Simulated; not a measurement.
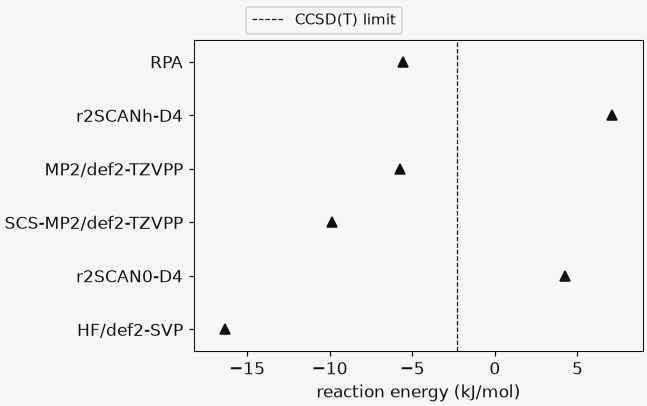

Electronic reaction energy of C₂H₈AlBO ([BH2][AlH][CH2]OC) + CH₅BOS (CB(O)S) → B₂H₄SO (BB(O)S) + C₃H₉AlO (CO[CH2][AlH][CH3]) (SMILES in brackets) at several levels (functionals in def2-TZVPP unless a basis is named), isolated molecules at PBE0-D4 triple-zeta geometries, minima by their frequencies, no zero-point or thermal terms. The line is frozen-core CCSD(T) at the basis limit (MP2 extrapolated from triple and quadruple zeta, plus CCSD(T) less MP2 in a smaller set). RPA holds a correlation term that converges slowly with the basis, so part of the distance to the limit is basis error. The distance of MP2/def2-TZVPP, SCS-MP2/def2-TZVPP and HF/def2-SVP to the limit includes basis error.

**What range do the values span, the line included?**

From −16.4 kJ/mol (HF/def2-SVP) to 7.1 kJ/mol (r2SCANh-D4).

**What do zero-point energy and temperature add?**

Zero-point change −3.2 kJ/mol; at 298.15 K and 1 bar the CCSD(T) limit plus thermal terms gives an enthalpy of reaction of −2.7 and a free energy of −10.6 kJ/mol (harmonic PBE0-D4 modes, ideal gas).

Caveats: one conformer of each flexible molecule.
